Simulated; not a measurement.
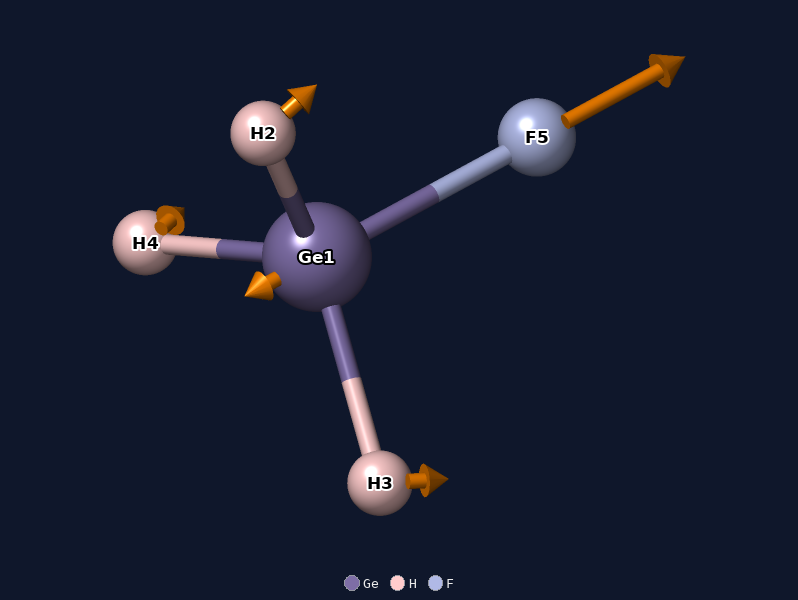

The arrows show one normal mode. Harmonic vibrations computed with RKS PBE0-D4/def2-TZVP at a stationary point of the same level.

### What kind of motion is it?

Mostly Ge–F stretching.

### At what wavenumber does it lie?

699 cm⁻¹; it is mode 3 of 9 counted from the lowest.

The PBE0-D4/def2-TZVP vibrational analysis behind this (5 atoms in its input) needed 6 s of wall time on 4 threads of Arm Neoverse V2. The host was shared, and the program was a development build.
